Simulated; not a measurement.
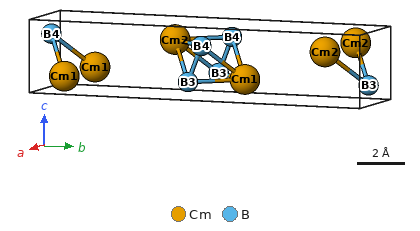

The structure as given in the input (ball-and-stick view of the cell 2 times as large as that of the calculation, set on its symmetry axes, seen slightly off an axis; atoms are numbered from 1 in the order of the input). Near neighbours in the crystal (not all of them lie inside the picture): Cm has 6 B at 2.61 to 2.71 Å; B has 2 B at 1.70 Å and 6 Cm at 2.61 to 2.71 Å.

**Run report: CmB, geometry relaxation (part 1 of 2)**

The run: geometry relaxation of CmB (Cmcm, 4 atoms in the cell). Method and program: DFT PBEsol, scalar-relativistic, plane waves, PAW, spin-polarised.

The structure was built on a prototype by a generator; it need not be a known phase. It belongs to a series of runs on one base structure; here: volume 21.462 Å³/atom. Figures and captions count atoms from 1; the log counts them from 0 in places.

**The input**
```yaml
crystal:
  lattice:
    - [1.7711812516, -7.6499532142, 0.0]
    - [1.7711812516, 7.6499532142, 0.0]
    - [0.0, 0.0, 3.167988495]
  atoms:
    - { symbol: Cm, position: [0.8944527647, 0.1055472353, 0.25], spin: 7.1 }
    - { symbol: Cm, position: [0.1055472353, 0.8944527647, 0.75], spin: 7.1 }
    - { symbol: B, position: [0.5201740386, 0.4798259614, 0.25] }
    - { symbol: B, position: [0.4798259614, 0.5201740386, 0.75] }
basis:
  ecutwfc: 420
  ecutrho_ratio: 4
kpoints:
  mp_grid: { grid: [6, 6, 6] }
hamiltonian:
  xc: pbesol
scf:
  occupations: { method: gaussian, width: 0.05 }
output:
  forces: true
  stress: true
  eigenvalues: true
  populations: true
magnetization:
  spin_polarized: true
relax:
  f_tol: 0.04
  max_steps: 40
  cell: { stress_tol: 0.4, fix: [volume] }
```

Hardware: 4 threads of Intel Xeon @ 3.00GHz (Skylake/Cascade Lake), 16 GiB of memory available, shared host.

Launch command:
```bash
dft run input.yaml --threads 4 --pin off --max-ram 4096MiB --backend cpu --events-out ev --progress --plain --runs-dir out
```

**Output**
```
basis.fft_grid_basis auto: the FFT boxes are laid along the combinations [[1, 1, 0], [0, 1, 0], [0, 0, 1]] of the cell's own vectors, 3.542, 7.852 and 3.168 Å long. The dense box has 24×54×24 points. Along the cell's own vectors, as sized, it would have 54×54×24, 2.25 times as many. Of the 8 symmetry operations that the crystal satisfies within crystal.symmetry.tolerance (time reversal apart; of a slab, those that keep its plane) the dense box along the cell's own vectors carries 8, and the one as laid loses 4 of those. basis.fft_grid_basis: typed keeps the cell's own vectors: state it where this run's energies or levels are differenced outside the engine with another run's, or held beside a run that keeps those vectors.
Cm: projections on atomic orbitals take those of the free atom [Xe 4f14 5d10] 5f7 6s2 6p6 6d1 7s2, of charge +0.00 (hamiltonian.pseudopotentials.projection_atoms); the dataset's partial waves leave at most 1.5e-4 of an orbital's norm unspanned inside its sphere
Engine: dft, x86_64-unknown-linux-gnu
Pseudopotentials: kind: paw
Pseudopotential: Cm, paw, valence charge 18, recommended cutoff 420 eV (normal), Cm.paw
Pseudopotential: B, paw, valence charge 3, recommended cutoff 420 eV (normal), B.paw
Functional definition: PBEsol
  exchange = pbesol_x
  correlation = pbesol_c
Crystal: 4 atoms, lattice volume = 85.849 Å³
Basis set: ecut = 420 eV, 1671 PW (Γ), FFT grids on a1+a2, a2, a3, exchange–correlation on 48×108×48 points (8 copies of the dense FFT grid, shifted against one another)
Bands: 34, of which v1, the nominal top of the filled ones, is band 21 counted from 1 (20 counted from 0)
Symmetry: 8 space group operations
Space group: Cmcm (ITA 63), of the structure as read, at distance tolerance 4.4e-5 Å
Magnetic group: BNS 63.457 (UNI 555), of the structure as read, at distance tolerance 4.4e-5 Å
k-points: 52 of 216
Non-local potential: Cm, projectors of the file, l = 0: 3, l = 1: 2, l = 2: 2, l = 3: 3
Non-local potential: B, projectors of the file, l = 0: 2, l = 1: 2, l = 2: 1
PAW form: soft (Blöchl's): semilocal exchange-correlation on the pseudo side does not see the compensation charge
PAW frozen core: Cm, regenerated for the run's functional, and the local potential with it (the file was generated under x = pbe(κ = 0.804, μ = 0.2195149727645171), c = pbe(β = 0.06672455060314922))
PAW frozen core: B, regenerated for the run's functional, and the local potential with it (the file was generated under x = pbe(κ = 0.804, μ = 0.2195149727645171), c = pbe(β = 0.06672455060314922))
PAW one-centre angular grid: Cm, 590 points (default); XC on 64 Gauss nodes
PAW one-centre angular grid: B, 110 points (default); XC on 64 Gauss nodes
Initial density: superposition of atomic densities (chi_scale 0.1, normalization cell)
Starting moments: Σ|m| = 14.2 μB on 2 of 4 sites
Initial wavefunctions: pseudopotential atomic-orbital guess
Functional: x = pbesol(κ = 0.804, μ = 0.12345679012345678), c = pbesol(β = 0.046)
SCF iter   1: F=—  HF=-32299.823727 eV  |F-HF|=—  |Δ(HF+E_count)|=         —  Δρ=4.28e-2 (↑4.28e-2 ↓4.12e-2)  dr2=3.54e1  dr2_m=6.82e-2  M=13.667 μB ∫|m|=13.820 μB  β_m=0.30  ethr=3.10e-3  ⟨swp⟩=5.4  Hψ=14472  notcnv=0
Mixer restart at iter 1: flushing history
preconditioner: auto → Kerker (q_TF=auto, 2.422 Å⁻¹)  [metal: Δε(μ)=0.030 eV  Ē_g=11.145 eV  σ=0.050 eV  W_gap=0.32  n_scr=18 (ndim 8)  ℏωp=24.7 eV  f_vac=0.000  D(μ)=1.24/eV (n_scr^D=2)]
spin=Collinear: Kerker preconditioning applied to the charge; magnetization (m = ρ↑ − ρ↓) channel mixes plain (no charge-response kernel on spin).
SCF iter   2: F=—  HF=-32297.068354 eV  |F-HF|=—  |Δ(HF+E_count)|=    2.76e0  Δρ=3.02e-2 (↑2.84e-2 ↓3.02e-2)  dr2=2.16e1  dr2_m=2.33e-2  M=13.742 μB ∫|m|=13.943 μB  β_m=0.65  ethr=3.10e-3  ⟨swp⟩=2.2  Hψ=6612  notcnv=0  defer=254
SCF iter   3: F=—  HF=-32293.695291 eV  |F-HF|=—  |Δ(HF+E_count)|=    3.37e0  Δρ=8.07e-3 (↑8.07e-3 ↓7.21e-3)  dr2=4.61e-1  dr2_m=1.29e-2  M=13.935 μB ∫|m|=14.208 μB  β_m=0.70  ethr=3.10e-3  ⟨swp⟩=3.2  Hψ=7737  notcnv=0  defer=260
SCF iter   4: F=—  HF=-32293.624183 eV  |F-HF|=—  |Δ(HF+E_count)|=   7.11e-2  Δρ=3.62e-3 (↑3.24e-3 ↓3.62e-3)  dr2=1.88e-1  dr2_m=4.57e-4  M=13.956 μB ∫|m|=14.237 μB  β_m=0.73  ethr=1.10e-3  ⟨swp⟩=2.4  Hψ=5473  notcnv=0  defer=248
SCF iter   5: F=—  HF=-32293.596459 eV  |F-HF|=—  |Δ(HF+E_count)|=   2.77e-2  Δρ=1.57e-3 (↑1.26e-3 ↓1.57e-3)  dr2=3.54e-2  dr2_m=5.07e-4  M=13.936 μB ∫|m|=14.228 μB  β_m=0.87  ethr=4.49e-4  ⟨swp⟩=2.3  Hψ=5403  notcnv=0  defer=248
SCF iter   6: F=—  HF=-32293.590810 eV  |F-HF|=—  |Δ(HF+E_count)|=   5.65e-3  Δρ=8.05e-4 (↑6.36e-4 ↓8.05e-4)  dr2=3.69e-3  dr2_m=4.24e-5  M=13.940 μB ∫|m|=14.236 μB  β_m=0.93  ethr=8.43e-5  ⟨swp⟩=2.5  Hψ=5887  notcnv=0  defer=248
SCF iter   7: F=—  HF=-32293.592087 eV  |F-HF|=—  |Δ(HF+E_count)|=   1.28e-3  Δρ=4.56e-4 (↑1.99e-4 ↓4.56e-4)  dr2=3.42e-4  dr2_m=3.07e-5  M=13.948 μB ∫|m|=14.243 μB  β_m=0.97  ethr=8.79e-6  ⟨swp⟩=2.4  Hψ=5289  notcnv=0  defer=248
SCF iter   8: F=—  HF=-32293.592517 eV  |F-HF|=—  |Δ(HF+E_count)|=   4.29e-4  Δρ=1.62e-4 (↑1.62e-4 ↓1.05e-4)  dr2=8.08e-5  dr2_m=8.61e-6  M=13.956 μB ∫|m|=14.251 μB  β_m=0.98  ethr=8.13e-7  ⟨swp⟩=2.0  Hψ=5744  notcnv=0  defer=248
SCF iter   9: F=—  HF=-32293.592516 eV  |F-HF|=—  |Δ(HF+E_count)|=   4.61e-7  Δρ=3.19e-5 (↑3.19e-5 ↓2.62e-5)  dr2=7.21e-6  dr2_m=2.25e-7  M=13.958 μB ∫|m|=14.253 μB  β_m=0.99  ethr=1.92e-7  ⟨swp⟩=2.3  Hψ=4945  notcnv=0  defer=248
SCF iter  10: F=—  HF=-32293.592515 eV  |F-HF|=—  |Δ(HF+E_count)|=   9.42e-7  Δρ=8.79e-6 (↑6.24e-6 ↓8.79e-6)  dr2=3.26e-7  dr2_m=7.69e-9  M=13.958 μB ∫|m|=14.253 μB  β_m=1.00  ethr=1.72e-8  ⟨swp⟩=1.7  Hψ=3930  notcnv=0  defer=248
SCF iter  11: F=—  HF=-32293.592515 eV  |F-HF|=—  |Δ(HF+E_count)|=   6.77e-8  Δρ=3.13e-6 (↑2.81e-6 ↓3.13e-6)  dr2=3.74e-8  dr2_m=7.32e-10  M=13.958 μB ∫|m|=14.253 μB  β_m=1.00  ethr=7.76e-10  ⟨swp⟩=2.6  Hψ=5330  notcnv=0  defer=248
iter 12 did not close the SCF: its close was put off until two iterations running show no level that it waits for move by more than its bar (scf_convergence_deferred on its scf_iter line)
SCF iter  12: F=-32293.592515 eV  HF=-32293.592515 eV  |F-HF|=1.37e-9  |Δ(HF+E_count)|=   1.26e-8  Δρ=9.79e-7 (↑9.79e-7 ↓8.43e-7)  dr2=3.27e-9  dr2_m=1.11e-10  M=13.958 μB ∫|m|=14.253 μB  β_m=1.00  ethr=8.91e-11  ⟨swp⟩=8.5  Hψ=15483  notcnv=0
iter 13 did not close the SCF: its close was put off until two iterations running show no level that it waits for move by more than its bar (scf_convergence_deferred on its scf_iter line)
SCF iter  13: F=-32293.592515 eV  HF=-32293.592515 eV  |F-HF|=2.18e-10  |Δ(HF+E_count)|=  2.84e-10  Δρ=4.97e-7 (↑2.64e-7 ↓4.97e-7)  dr2=4.64e-10  dr2_m=2.53e-11  M=13.958 μB ∫|m|=14.253 μB  β_m=1.00  ethr=7.78e-12  ⟨swp⟩=1.0  Hψ=9409  notcnv=0
SCF iter  14: F=-32293.592515 eV  HF=-32293.592515 eV  |F-HF|=7.28e-11  |Δ(HF+E_count)|=  8.73e-11  Δρ=1.76e-7 (↑1.01e-7 ↓1.76e-7)  dr2=7.01e-11  dr2_m=2.28e-12  M=13.958 μB ∫|m|=14.253 μB  ethr=1.11e-12  ⟨swp⟩=1.0  Hψ=8736  notcnv=0
SCF 1 converged in 14 iterations: F = -32293.592515 eV  dr2 = 7.01e-11
  greatest PAW one-centre occupation: 0.995 electrons in one spin orbital (limit 2), on the Cm atom at site 1 (counted from 0), in its partial waves of l = 0
relax step   1: F+E_penalty+E_count = -32293.59251544 eV  Δ(F+E_penalty+E_count) = +0.000e0 eV  max|allowed force component| = 3.277e-1 eV/Å  Δτ_max = 0.0000 Å  P = -3.045 GPa  Ω = 85.849 Å³  fix = [volume]  reactions: volume -3.045 GPa  (14 SCF iters, dr2 threshold 1.00e-7 eV, accepted)
Basis set: ecut = 420 eV, 1679 PW (Γ), FFT grids on a1+a2, a2, a3, exchange–correlation on 48×108×48 points (8 copies of the dense FFT grid, shifted against one another)
Initial density: handed on by an earlier stage of this run
Starting moments: Σ|m| = 14.2 μB on 2 of 4 sites; this step starts from the density that it was given
Initial wavefunctions: those handed on with the density
iter 1 solved again at ethr=1.89e-3 eV; its pass at ethr=3.10e-3 eV (dr2=7.92e-1 eV) is discarded
SCF iter   1: F=—  HF=-32292.537277 eV  |F-HF|=—  |Δ(HF+E_count)|=         —  Δρ=5.12e-2 (↑4.51e-2 ↓5.12e-2)  dr2=7.92e-1  dr2_m=1.80e0  M=14.087 μB ∫|m|=14.400 μB  β_m=0.30  ethr=1.89e-3  ⟨swp⟩=1.0  Hψ=18057  notcnv=0
preconditioner: auto → Kerker (q_TF=auto, 2.422 Å⁻¹)  [metal: Δε(μ)=0.001 eV  Ē_g=10.434 eV  σ=0.050 eV  W_gap=0.01  n_scr=18 (ndim 8)  ℏωp=24.7 eV  f_vac=0.000  D(μ)=2.46/eV (n_scr^D=18)]
spin=Collinear: Kerker preconditioning applied to the charge; magnetization (m = ρ↑ − ρ↓) channel mixes plain (no charge-response kernel on spin).
SCF iter   2: F=—  HF=-32293.046225 eV  |F-HF|=—  |Δ(HF+E_count)|=   5.09e-1  Δρ=3.70e-2 (↑3.28e-2 ↓3.70e-2)  dr2=4.52e-1  dr2_m=9.43e-1  M=14.073 μB ∫|m|=14.391 μB  β_m=0.65  ethr=1.89e-3  ⟨swp⟩=1.0  Hψ=3538  notcnv=0
SCF iter   3: F=—  HF=-32293.543184 eV  |F-HF|=—  |Δ(HF+E_count)|=   4.97e-1  Δρ=1.09e-3 (↑9.54e-4 ↓1.09e-3)  dr2=1.20e-2  dr2_m=2.66e-4  M=14.026 μB ∫|m|=14.355 μB  β_m=0.71  ethr=1.08e-3  ⟨swp⟩=2.3  Hψ=7162  notcnv=0  defer=2
SCF iter   4: F=—  HF=-32293.541716 eV  |F-HF|=—  |Δ(HF+E_count)|=   1.47e-3  Δρ=5.98e-4 (↑5.98e-4 ↓5.41e-4)  dr2=3.56e-3  dr2_m=7.74e-5  M=14.014 μB ∫|m|=14.345 μB  β_m=0.77  ethr=2.86e-5  ⟨swp⟩=2.1  Hψ=6300  notcnv=0  defer=12
SCF iter   5: F=—  HF=-32293.541405 eV  |F-HF|=—  |Δ(HF+E_count)|=   3.11e-4  Δρ=2.28e-4 (↑2.01e-4 ↓2.28e-4)  dr2=2.74e-4  dr2_m=2.12e-5  M=13.997 μB ∫|m|=14.331 μB  β_m=0.81  ethr=8.48e-6  ⟨swp⟩=2.7  Hψ=5644  notcnv=0  defer=15
SCF iter   6: F=—  HF=-32293.541569 eV  |F-HF|=—  |Δ(HF+E_count)|=   1.64e-4  Δρ=1.30e-4 (↑5.52e-5 ↓1.30e-4)  dr2=2.09e-5  dr2_m=3.97e-6  M=13.989 μB ∫|m|=14.323 μB  β_m=0.91  ethr=6.53e-7  ⟨swp⟩=1.6  Hψ=3802  notcnv=0  defer=36
SCF iter   7: F=—  HF=-32293.541605 eV  |F-HF|=—  |Δ(HF+E_count)|=   3.58e-5  Δρ=6.14e-5 (↑3.14e-5 ↓6.14e-5)  dr2=3.74e-6  dr2_m=1.34e-6  M=13.984 μB ∫|m|=14.319 μB  β_m=0.95  ethr=4.99e-8  ⟨swp⟩=2.0  Hψ=5543  notcnv=0  defer=37
SCF iter   8: F=—  HF=-32293.541609 eV  |F-HF|=—  |Δ(HF+E_count)|=   4.07e-6  Δρ=1.04e-5 (↑1.04e-5 ↓7.71e-6)  dr2=2.07e-7  dr2_m=1.81e-8  M=13.982 μB ∫|m|=14.317 μB  β_m=0.98  ethr=8.91e-9  ⟨swp⟩=2.0  Hψ=5749  notcnv=0  defer=33
SCF iter   9: F=-32293.541609 eV  HF=-32293.541609 eV  |F-HF|=7.33e-8  |Δ(HF+E_count)|=   1.31e-7  Δρ=6.73e-6 (↑3.84e-6 ↓6.73e-6)  dr2=9.74e-8  dr2_m=2.75e-9  M=13.983 μB ∫|m|=14.317 μB  ethr=4.94e-10  ⟨swp⟩=5.3  Hψ=12949  notcnv=0
SCF 2 converged in 9 iterations: F = -32293.541609 eV  dr2 = 9.74e-8
relax step   2: F+E_penalty+E_count = -32293.54160912 eV  Δ(F+E_penalty+E_count) = +5.091e-2 eV  max|allowed force component| = 6.354e-1 eV/Å  Δτ_max = 0.1479 Å  P = -7.602 GPa  Ω = 85.849 Å³  fix = [volume]  (9 SCF iters, dr2 threshold 4.00e-7 eV, rejected (line search))
Basis set: ecut = 420 eV, 1659 PW (Γ), FFT grids on a1+a2, a2, a3, exchange–correlation on 48×108×48 points (8 copies of the dense FFT grid, shifted against one another)
iter 1 solved again at ethr=7.80e-4 eV; its pass at ethr=3.10e-3 eV (dr2=3.28e-1 eV) is discarded
SCF iter   1: F=—  HF=-32293.279259 eV  |F-HF|=—  |Δ(HF+E_count)|=         —  Δρ=3.01e-2 (↑2.69e-2 ↓3.01e-2)  dr2=3.33e-1  dr2_m=6.27e-1  M=13.976 μB ∫|m|=14.272 μB  β_m=0.30  ethr=7.80e-4  ⟨swp⟩=1.0  Hψ=17274  notcnv=0
preconditioner: auto → Kerker (q_TF=auto, 2.422 Å⁻¹)  [metal: Δε(μ)=0.009 eV  Ē_g=10.603 eV  σ=0.050 eV  W_gap=0.10  n_scr=18 (ndim 8)  ℏωp=24.7 eV  f_vac=0.000  D(μ)=3.14/eV (n_scr^D=20)]
spin=Collinear: Kerker preconditioning applied to the charge; magnetization (m = ρ↑ − ρ↓) channel mixes plain (no charge-response kernel on spin).
SCF iter   2: F=—  HF=-32293.443831 eV  |F-HF|=—  |Δ(HF+E_count)|=   1.65e-1  Δρ=2.17e-2 (↑1.95e-2 ↓2.17e-2)  dr2=1.92e-1  dr2_m=3.28e-1  M=13.953 μB ∫|m|=14.255 μB  β_m=0.65  ethr=7.80e-4  ⟨swp⟩=1.0  Hψ=3538  notcnv=0
SCF iter   3: F=—  HF=-32293.610572 eV  |F-HF|=—  |Δ(HF+E_count)|=   1.67e-1  Δρ=7.08e-4 (↑6.91e-4 ↓7.08e-4)  dr2=5.25e-3  dr2_m=1.50e-4  M=13.926 μB ∫|m|=14.231 μB  β_m=0.80  ethr=4.56e-4  ⟨swp⟩=2.1  Hψ=7126  notcnv=0  defer=1
SCF iter   4: F=—  HF=-32293.610015 eV  |F-HF|=—  |Δ(HF+E_count)|=   5.58e-4  Δρ=2.95e-4 (↑2.67e-4 ↓2.95e-4)  dr2=1.12e-3  dr2_m=2.12e-5  M=13.932 μB ∫|m|=14.237 μB  β_m=0.90  ethr=1.25e-5  ⟨swp⟩=1.1  Hψ=4098  notcnv=0  defer=2
SCF iter   5: F=—  HF=-32293.609887 eV  |F-HF|=—  |Δ(HF+E_count)|=   1.27e-4  Δρ=2.05e-4 (↑2.05e-4 ↓9.91e-5)  dr2=1.13e-4  dr2_m=4.39e-6  M=13.937 μB ∫|m|=14.241 μB  β_m=0.80  ethr=2.68e-6  ⟨swp⟩=2.3  Hψ=5146  notcnv=0  defer=2
SCF iter   6: F=—  HF=-32293.609868 eV  |F-HF|=—  |Δ(HF+E_count)|=   1.91e-5  Δρ=5.40e-5 (↑5.40e-5 ↓5.20e-5)  dr2=1.09e-5  dr2_m=1.31e-6  M=13.939 μB ∫|m|=14.244 μB  β_m=0.86  ethr=2.69e-7  ⟨swp⟩=2.1  Hψ=5517  notcnv=0  defer=2
SCF iter   7: F=—  HF=-32293.609868 eV  |F-HF|=—  |Δ(HF+E_count)|=   7.56e-7  Δρ=1.80e-5 (↑1.75e-5 ↓1.80e-5)  dr2=1.29e-6  dr2_m=1.12e-7  M=13.941 μB ∫|m|=14.245 μB  β_m=0.93  ethr=2.59e-8  ⟨swp⟩=2.2  Hψ=4557  notcnv=0  defer=2
SCF iter   8: F=—  HF=-32293.609868 eV  |F-HF|=—  |Δ(HF+E_count)|=   2.76e-7  Δρ=4.06e-6 (↑3.10e-6 ↓4.06e-6)  dr2=8.12e-8  dr2_m=1.34e-9  M=13.941 μB ∫|m|=14.245 μB  β_m=0.96  ethr=3.08e-9  ⟨swp⟩=2.5  Hψ=5243  notcnv=0  defer=2
SCF iter   9: F=—  HF=-32293.609868 eV  |F-HF|=—  |Δ(HF+E_count)|=   5.66e-9  Δρ=1.83e-6 (↑1.83e-6 ↓1.23e-6)  dr2=1.13e-8  dr2_m=3.90e-10  M=13.941 μB ∫|m|=14.245 μB  β_m=0.98  ethr=1.93e-10  ⟨swp⟩=2.3  Hψ=5092  notcnv=0  defer=2
SCF iter  10: F=—  HF=-32293.609868 eV  |F-HF|=—  |Δ(HF+E_count)|=  4.04e-10  Δρ=4.05e-7 (↑3.04e-7 ↓4.05e-7)  dr2=5.35e-10  dr2_m=9.41e-12  M=13.941 μB ∫|m|=14.245 μB  β_m=0.99  ethr=2.69e-11  ⟨swp⟩=2.4  Hψ=5059  notcnv=0  defer=2
SCF iter  11: F=-32293.609868 eV  HF=-32293.609868 eV  |F-HF|=2.55e-11  |Δ(HF+E_count)|=  1.86e-10  Δρ=2.01e-7 (↑2.01e-7 ↓1.83e-7)  dr2=1.01e-10  dr2_m=2.47e-12  M=13.941 μB ∫|m|=14.245 μB  ethr=1.27e-12  ⟨swp⟩=4.1  Hψ=11425  notcnv=0
the search or the solves at the SCF's close seem to have found levels that the self-consistency loop had missed (the run counts 2). By its estimate they hold under 1e-12 electrons; where the run keeps them, the occupations were computed again with them
SCF 3 converged in 11 iterations: F = -32293.609868 eV  dr2 = 1.01e-10
relax step   3: F+E_penalty+E_count = -32293.60986779 eV  Δ(F+E_penalty+E_count) = -1.735e-2 eV  max|allowed force component| = 8.894e-2 eV/Å  Δτ_max = 0.0616 Å  P = -5.265 GPa  Ω = 85.849 Å³  energy of the carried Pulay correction = -1.132e-17 eV  fix = [volume]  reactions: volume -5.265 GPa  (11 SCF iters, accepted)
Basis set: ecut = 420 eV, 1651 PW (Γ), FFT grids on a1+a2, a2, a3, exchange–correlation on 48×108×48 points (8 copies of the dense FFT grid, shifted against one another)
iter 1 solved again at ethr=2.64e-5 eV; its pass at ethr=3.10e-3 eV (dr2=1.11e-2 eV) is discarded
SCF iter   1: F=—  HF=-32293.609866 eV  |F-HF|=—  |Δ(HF+E_count)|=         —  Δρ=2.42e-3 (↑2.36e-3 ↓2.42e-3)  dr2=1.12e-2  dr2_m=3.67e-3  M=13.947 μB ∫|m|=14.253 μB  β_m=0.65  ethr=2.64e-5  ⟨swp⟩=1.8  Hψ=17879  notcnv=0
preconditioner: auto → Kerker (q_TF=auto, 2.422 Å⁻¹)  [metal: Δε(μ)=0.009 eV  Ē_g=10.533 eV  σ=0.050 eV  W_gap=0.10  n_scr=18 (ndim 8)  ℏωp=24.7 eV  f_vac=0.000  D(μ)=3.17/eV (n_scr^D=24)]
spin=Collinear: Kerker preconditioning applied to the charge; magnetization (m = ρ↑ − ρ↓) channel mixes plain (no charge-response kernel on spin).
SCF iter   2: F=—  HF=-32293.610243 eV  |F-HF|=—  |Δ(HF+E_count)|=   3.77e-4  Δρ=1.00e-3 (↑9.31e-4 ↓1.00e-3)  dr2=3.46e-3  dr2_m=5.44e-4  M=13.947 μB ∫|m|=14.254 μB  β_m=0.65  ethr=2.64e-5  ⟨swp⟩=1.0  Hψ=3536  notcnv=0
SCF iter   3: F=—  HF=-32293.610027 eV  |F-HF|=—  |Δ(HF+E_count)|=   2.16e-4  Δρ=1.85e-4 (↑1.85e-4 ↓1.52e-4)  dr2=2.45e-4  dr2_m=8.36e-6  M=13.949 μB ∫|m|=14.257 μB  β_m=0.82  ethr=8.23e-6  ⟨swp⟩=2.3  Hψ=5492  notcnv=0
SCF iter   4: F=—  HF=-32293.610011 eV  |F-HF|=—  |Δ(HF+E_count)|=   1.58e-5  Δρ=9.41e-5 (↑9.41e-5 ↓6.37e-5)  dr2=4.04e-5  dr2_m=8.17e-7  M=13.951 μB ∫|m|=14.259 μB  β_m=0.76  ethr=5.84e-7  ⟨swp⟩=1.4  Hψ=3708  notcnv=0
SCF iter   5: F=—  HF=-32293.610009 eV  |F-HF|=—  |Δ(HF+E_count)|=   2.15e-6  Δρ=3.24e-5 (↑3.10e-5 ↓3.24e-5)  dr2=3.35e-6  dr2_m=4.37e-7  M=13.953 μB ∫|m|=14.261 μB  β_m=0.88  ethr=9.62e-8  ⟨swp⟩=2.4  Hψ=5365  notcnv=0
SCF iter   6: F=—  HF=-32293.610010 eV  |F-HF|=—  |Δ(HF+E_count)|=   7.68e-7  Δρ=9.66e-6 (↑9.66e-6 ↓8.14e-6)  dr2=3.51e-7  dr2_m=2.18e-8  M=13.954 μB ∫|m|=14.262 μB  β_m=0.89  ethr=7.98e-9  ⟨swp⟩=2.0  Hψ=5121  notcnv=0
SCF iter   7: F=-32293.610010 eV  HF=-32293.610010 eV  |F-HF|=1.99e-9  |Δ(HF+E_count)|=   9.64e-8  Δρ=4.54e-6 (↑4.19e-6 ↓4.54e-6)  dr2=8.23e-8  dr2_m=4.43e-9  M=13.954 μB ∫|m|=14.262 μB  ethr=8.36e-10  ⟨swp⟩=2.5  Hψ=11868  notcnv=0
SCF 4 converged in 7 iterations: F = -32293.610010 eV  dr2 = 8.23e-8
```

Time and hardware: the PBEsol fixed-volume relaxation behind this (4 atoms in its input) took 29 s of wall time on 4 threads of Intel Xeon Platinum 8124M (Skylake/Cascade Lake). The machine was shared, and the program was a development build.
